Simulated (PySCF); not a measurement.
## NMR shielding calculation, with input and output: Si$_{12}$H$_{12}$O$_{18}$

System: Si$_{12}$H$_{12}$O$_{18}$.
Method: GIAO KT3/pcSseg-1 NMR shielding, non-relativistic, gas phase (PySCF 2.14.0).

The geometry comes from this level: GFN2-xTB. Figures and captions count atoms from 1; the log counts them from 0 in places.

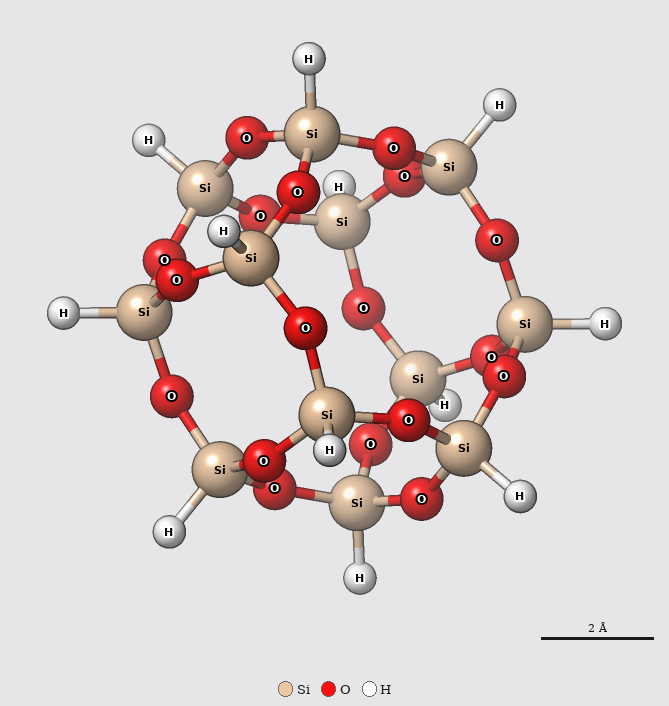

Fig. 1: The structure as given in the input (ball-and-stick view, seen at a tilt).

### The input
```
{"job": {"kind": "nmr", "xc": "KT3", "basis": "pcSseg-1", "pop": false}, "charge": 0, "multiplicity": 1}
Si     3.119293     0.000456     1.544787
Si     1.560035     2.702127     1.544823
Si    -1.559556     2.702487     1.544782
Si    -3.119391     0.000344     1.545792
Si    -1.559985    -2.701068     1.545824
Si     1.559363    -2.701051     1.545702
Si     3.118558     0.000367    -1.546220
Si     1.560444     2.702633    -1.544798
Si    -1.559109     2.701709    -1.544943
Si    -3.119189    -0.000215    -1.544840
Si    -1.560374    -2.701872    -1.544729
Si     1.558990    -2.701291    -1.544791
O      2.263676     1.307539     1.932784
O      0.000254     2.614276     1.931373
O     -2.263958     1.308029     1.932471
O     -2.262996    -1.306179     1.934415
O      2.263118    -1.306222     1.933089
O     -0.000286    -2.613948     1.933300
O      3.584424    -0.000082    -0.000830
O      1.793649     3.105576     0.000105
O      2.263853     1.308175    -1.933414
O     -1.793289     3.105911    -0.000233
O      0.000756     2.614889    -1.931678
O     -3.585253    -0.000637     0.000423
O     -2.262025     1.306213    -1.931301
O     -1.792960    -3.103701     0.000658
O     -2.264545    -1.307703    -1.933101
O      1.792418    -3.103755     0.000453
O      2.261782    -1.306242    -1.933377
O     -0.000752    -2.614260    -1.932212
H      4.344870     0.000406     2.316456
H      2.171499     3.762032     2.318313
H     -2.171913     3.762774     2.317501
H     -4.344236     0.000377     2.318656
H     -2.172684    -3.761502     2.318025
H      2.172069    -3.761239     2.318177
H      4.343424    -0.000373    -2.318762
H      2.172590     3.762989    -2.317011
H     -2.171817     3.760969    -2.318935
H     -4.344361     0.001276    -2.316603
H     -2.172668    -3.762455    -2.316777
H      2.172109    -3.761841    -2.316730
```

The first line tells a small driver script what to run in PySCF; the rest is the geometry in Å.

Machine: 4 CPU threads, shared host.

Launched with:
```bash
OMP_NUM_THREADS=4 python <driver script> task.json out
```

### Log
```
start: PBE on a coarse grid of 43873 points
cycle   1  E = -4831.2202386716  dE =  7.699e+00  |g| = 3.356e+00  |ddm| = 7.687e+00
cycle   2  E = -4826.3058024417  dE =  4.914e+00  |g| = 6.072e+00  |ddm| = 6.709e+00
cycle   3  E = -4833.0378445858  dE = -6.732e+00  |g| = 3.714e-01  |ddm| = 5.213e+00
cycle   4  E = -4833.0558042584  dE = -1.796e-02  |g| = 2.928e-01  |ddm| = 6.285e-01
cycle   5  E = -4833.0702388111  dE = -1.443e-02  |g| = 9.430e-02  |ddm| = 2.286e-01
cycle   6  E = -4833.0720016138  dE = -1.763e-03  |g| = 1.098e-02  |ddm| = 9.206e-02
cycle   7  E = -4833.0720254314  dE = -2.382e-05  |g| = 1.551e-03  |ddm| = 1.075e-02
final grid: 367320 points
cycle   8  E = -4881.9219496595  dE = -8.127e-02  |g| = 5.977e-01  |ddm| = 9.283e-01
cycle   9  E = -4881.8599828378  dE =  6.197e-02  |g| = 7.712e-01  |ddm| = 8.623e-01
cycle  10  E = -4881.9594900194  dE = -9.951e-02  |g| = 1.668e-01  |ddm| = 6.368e-01
cycle  11  E = -4881.9636375984  dE = -4.148e-03  |g| = 1.707e-02  |ddm| = 1.072e-01
cycle  12  E = -4881.9636876981  dE = -5.010e-05  |g| = 3.947e-03  |ddm| = 1.394e-02
cycle  13  E = -4881.9636891160  dE = -1.418e-06  |g| = 7.758e-04  |ddm| = 4.819e-03
cycle  14  E = -4881.9636895498  dE = -4.338e-07  |g| = 1.787e-04  |ddm| = 1.359e-03
cycle  15  E = -4881.9636921231  dE = -2.573e-06  |g| = 4.494e-05  |ddm| = 1.848e-04
converged SCF energy = -4881.9636921231

GIAO shielding tensors (ppm)
atom      isotropic    diamagn.    paramagn.     s11        s22        s33       span
  0 Si     457.274     893.878    -436.604    453.409    457.781    460.633      7.224
  1 Si     457.277     893.894    -436.617    453.477    457.734    460.621      7.144
  2 Si     457.283     893.886    -436.604    453.447    457.768    460.633      7.186
  3 Si     457.264     893.873    -436.609    453.437    457.733    460.622      7.184
  4 Si     457.282     893.889    -436.607    453.424    457.787    460.635      7.211
  5 Si     457.287     893.891    -436.603    453.422    457.777    460.662      7.240
  6 Si     457.273     893.878    -436.605    453.390    457.775    460.653      7.263
  7 Si     457.279     893.890    -436.611    453.444    457.761    460.632      7.188
  8 Si     457.291     893.894    -436.603    453.497    457.750    460.626      7.130
  9 Si     457.283     893.892    -436.609    453.393    457.808    460.649      7.256
 10 Si     457.294     893.890    -436.597    453.433    457.769    460.679      7.247
 11 Si     457.285     893.891    -436.607    453.436    457.789    460.629      7.192
 12 O      216.240     412.514    -196.274    175.352    197.209    276.159    100.806
 13 O      216.272     412.503    -196.231    175.418    197.232    276.166    100.748
 14 O      216.240     412.512    -196.272    175.327    197.219    276.174    100.846
 15 O      216.194     412.525    -196.332    175.305    197.173    276.103    100.798
 16 O      216.225     412.521    -196.296    175.352    197.189    276.134    100.782
 17 O      216.250     412.501    -196.251    175.381    197.191    276.177    100.796
 18 O      214.925     413.437    -198.512    171.778    197.501    275.494    103.716
 19 O      215.000     413.417    -198.417    171.884    197.540    275.574    103.690
 20 O      216.260     412.505    -196.245    175.355    197.230    276.194    100.839
 21 O      214.919     413.416    -198.497    171.785    197.471    275.501    103.716
 22 O      216.284     412.500    -196.216    175.410    197.248    276.193    100.784
 23 O      214.910     413.434    -198.523    171.763    197.488    275.481    103.718
 24 O      216.261     412.523    -196.262    175.399    197.241    276.143    100.744
 25 O      215.029     413.427    -198.397    171.926    197.566    275.596    103.670
 26 O      216.267     412.508    -196.241    175.361    197.237    276.203    100.843
 27 O      214.975     413.427    -198.452    171.846    197.524    275.554    103.708
 28 O      216.222     412.528    -196.306    175.345    197.200    276.122    100.777
 29 O      216.254     412.505    -196.251    175.399    197.189    276.175    100.776
 30 H       27.332      28.834      -1.502     23.092     23.783     35.120     12.027
 31 H       27.343      28.846      -1.503     23.098     23.797     35.135     12.037
 32 H       27.339      28.839      -1.500     23.096     23.792     35.129     12.033
 33 H       27.331      28.831      -1.499     23.090     23.786     35.119     12.029
 34 H       27.339      28.841      -1.502     23.097     23.791     35.130     12.033
 35 H       27.340      28.843      -1.503     23.095     23.793     35.130     12.035
 36 H       27.334      28.835      -1.501     23.091     23.788     35.122     12.031
 37 H       27.344      28.842      -1.498     23.102     23.795     35.137     12.035
 38 H       27.338      28.842      -1.504     23.094     23.793     35.128     12.034
 39 H       27.336      28.839      -1.503     23.096     23.787     35.125     12.029
 40 H       27.342      28.842      -1.500     23.097     23.795     35.134     12.037
 41 H       27.337      28.841      -1.504     23.096     23.789     35.127     12.030
```

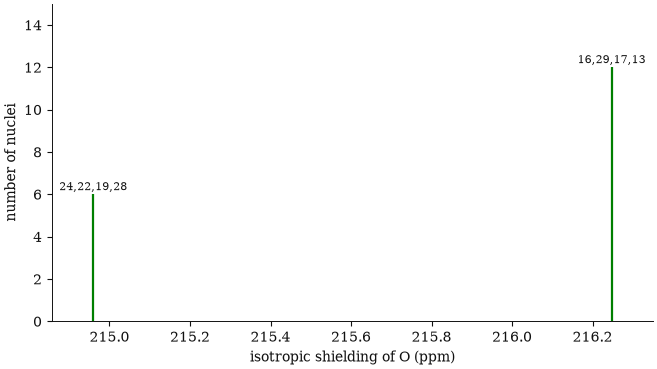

Fig. 2: Isotropic shieldings of the oxygen nuclei in this fixed geometry, labelled by atom number; shielding grows to the right, so chemical shift grows to the left. The least shielded is O24 (214.9 ppm), the most shielded O23 (216.3 ppm).

### Summary

- outcome: converged
- total energy: −4881.963692 hartree
- HOMO: −7.94 eV
- LUMO: −0.79 eV
- dipole moment: 0.01 D
- isotropic shielding, Si: 457.3 ppm
- isotropic shielding, O: 214.9 to 216.3 ppm
- isotropic shielding, H: 27.3 ppm
- wall time: 57 s (CPU time 3.2 min)
- peak memory: 2 GiB

Hardware used: 4 threads of Intel Xeon Platinum 8259CL. The machine was shared with other jobs.
